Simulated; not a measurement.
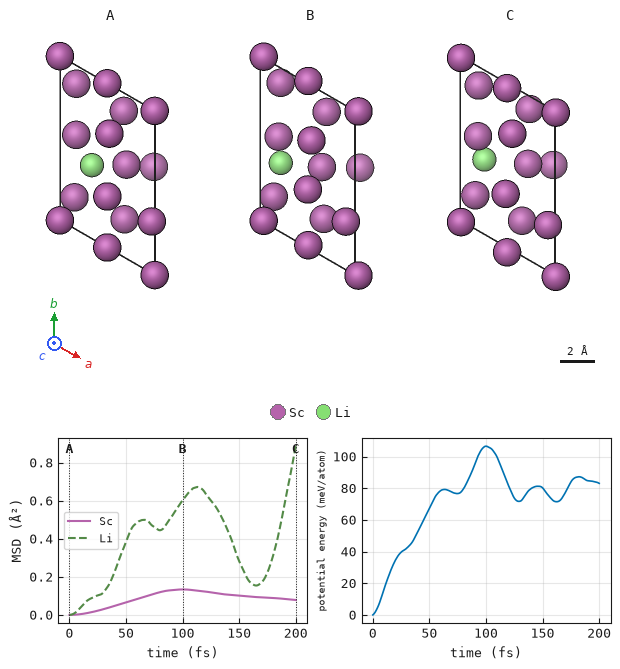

First-principles dynamics of Sc with an interstitial Li (13 atoms in the cell), 200 fs long. Frames (A at 0 fs, B at 100 fs, C at 200 fs) and the history of the run. A spheres-only model of the simulation cell, seen along the c axis.

Level of theory: DFT PBE, scalar-relativistic, plane waves, PAW. Settings: plane-wave cutoff 150 eV; k-point mesh 2 × 1 × 2; Fermi-Dirac smearing 0.1 eV; low-accuracy preset; Langevin thermostat (NVT); set temperature 900 K; time step 1 fs; friction 0.005 per fs.

What happens in this trajectory?

Over the second half the temperature averages 702 K (spread ±113 K). The potential energy in the second half lies on average 83.0 meV per atom above the first frame. In the second half of the run the atoms are, in the root-mean-square, this far from where they began (common drift taken out): Li 0.68 Å, Sc 0.32 Å. Against the typical shortest distance between atoms in the first frame, about 2.6 Å these are large excursions, but over 200 fs one can't yet tell strong vibration from the start of diffusion. The plane-wave cutoff is below what these potentials need, so energies and forces are off.

Limits of the set-up: the k-point mesh is coarse for a cell with partly filled bands; the cutoff lies below the recommended one; the program's low-accuracy preset was used; the periodic images lie only 5.3 Å apart, so the values are limited by the cell's size.

Cost: 3.1 min on 1 thread of Intel(R) Xeon(R) Platinum 8488C (Sapphire Rapids), with other jobs on the host, peak memory 0.43 GiB.
